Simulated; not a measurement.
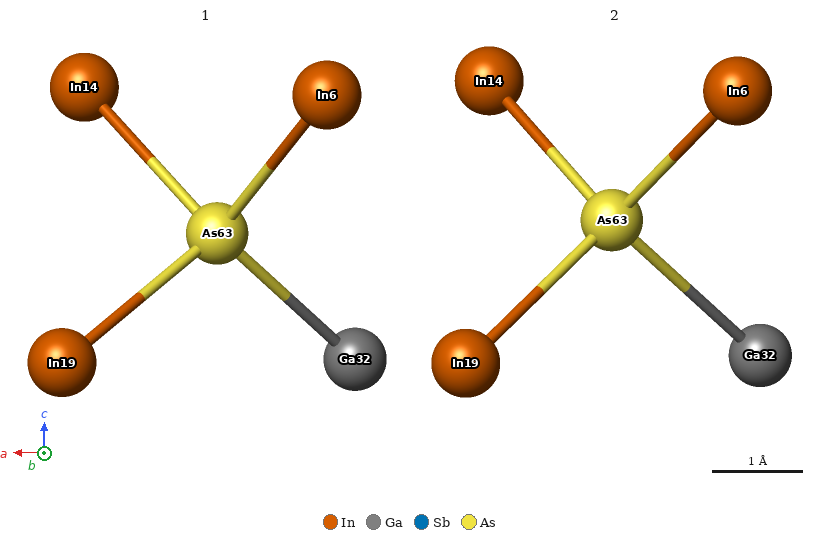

Two geometries of a crystal of In$_{28}$Ga$_{4}$Sb$_{4}$As$_{28}$ (a generated structure, set up in P1), drawn at one scale. One is the start of a relaxation, the other its converged end. A ball-and-stick model of the atoms within 4.2 Å of the atom that moves most (axes of the cell of the calculation (origin shifted)), seen from a free direction.

The calculation used DFT, PBEsol, PAW, plane waves. Set-up: plane-wave cutoff 420 eV; k-point mesh 1 × 1 × 1; mesh shifted by (0.25, 0.25, 0.25); no spin polarisation; cell relaxed at fixed shape; force threshold 0.03 eV/Å; at most 80 steps.

Which of the two is the end point?

Answer. Structure 1 is the relaxed one. The atom that moves furthest relative to the cell is As63 (0.25 Å along [−1 −1 −1]). Largest moves by element: As 0.25 Å, In 0.19 Å, Sb 0.15 Å, Ga 0.12 Å. The volume changes by −0.2 %, with a = b = c 12.181 → 12.174 Å (−0.1 %). Among the contacts that change: Ga32–As63 2.686 → 2.506 Å, In14–As63 2.628 → 2.656 Å, In6–As63 2.639 → 2.659 Å, In19–As63 2.654 → 2.642 Å. Among the angles between lasting bonds that change: In6–As63–Ga32 109.0° → 114.0°, In6–As63–In14 110.1° → 105.4°, In19–As63–Ga32 108.2° → 112.3°. The space group stays P1 (No. 1). The energy falls by 37.8 meV per atom in 5 geometry steps. Largest force component: 1.6 eV/Å at the start, 0.01 eV/Å at the end. The pressure goes from 0.54 to 0.00 GPa.

Timing: the run behind this (64 atoms in its input) took 7.2 s of wall time on one NVIDIA GB200 GPU, with 8 threads of Arm Neoverse V2. Command: `dft run in.yaml --threads 8 --pin off --max-ram 118750MiB --runs-dir r --events-out ev --progress --plain --backend cuda --devices 0, --max-vram 170GiB`. The host was shared, so the time is rough. The program was a development build.
